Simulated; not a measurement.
```csv
atom,x (Å),y (Å),z (Å)
C,-0.6004,-0.8372,-2.2861
C,-0.9561,0.3247,-1.5572
C,0.0215,1.2745,-1.5838
S,1.3696,0.7581,-2.4918
C,0.6375,-0.7403,-2.8500
H,-1.2337,-1.7089,-2.3810
H,-1.8913,0.4401,-1.0266
H,0.0233,2.2469,-1.1158
H,1.1549,-1.4693,-3.4546
C,1.4707,-1.0565,0.9543
O,0.8782,0.0608,1.6109
C,-0.4314,-0.0488,1.8578
C,-0.9677,1.2033,2.4815
O,-1.0795,-1.0264,1.5955
H,1.3618,-1.9575,1.5597
H,1.0023,-1.2191,-0.0167
H,2.5215,-0.8044,0.8312
H,-0.3345,1.5214,3.3105
H,-1.9859,1.0339,2.8228
H,-0.9607,2.0049,1.7391
```

Geometry: PBE0-D4/def2-TZVP.

The calculation used an electronic-structure code, RKS PBE0-D4/def2-TZVPPD.

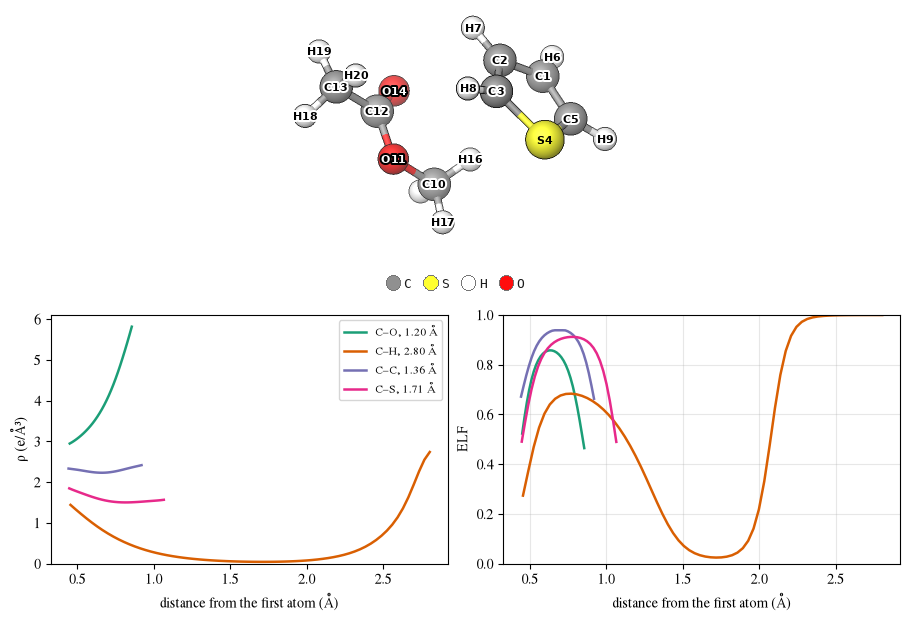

C4H4S···C3H6O2 (SMILES c1ccsc1.COC(C)=O). Electron density and electron localisation function along straight lines between neighbouring atoms. The curves leave out the atomic cores. The structure is drawn too.

What kind of bonding do the profiles show?

C–O (1.20 Å): ρ at the midpoint is about 3.4 e/Å³; the ELF peaks at about 0.85 between the atoms (a short, multiple covalent bond).
C1···H16 (2.80 Å): the density falls to about 0.04 e/Å³ on the way; the ELF dips to about 0 between them (a weak contact between the two molecules).
C–C (1.36 Å): ρ at the midpoint is about 2.2 e/Å³; the ELF peaks at about 0.95 between the atoms (a covalent bond).
C–S (1.71 Å): ρ at the midpoint is about 1.5 e/Å³; the ELF peaks at about 0.90 between the atoms (localised, covalent bonding).

The PBE0-D4/def2-TZVPPD run behind this (20 atoms in its input) needed 2.2 s of wall time on one NVIDIA H100 GPU, with 11 threads of AMD EPYC 7R13. The command was `dft run in.yaml --threads 11 --pin off --events-out ev --progress --plain --max-ram 166912MiB --backend cuda --devices 0, --max-vram 75GiB`. The host was shared with other jobs. The program was a development build.
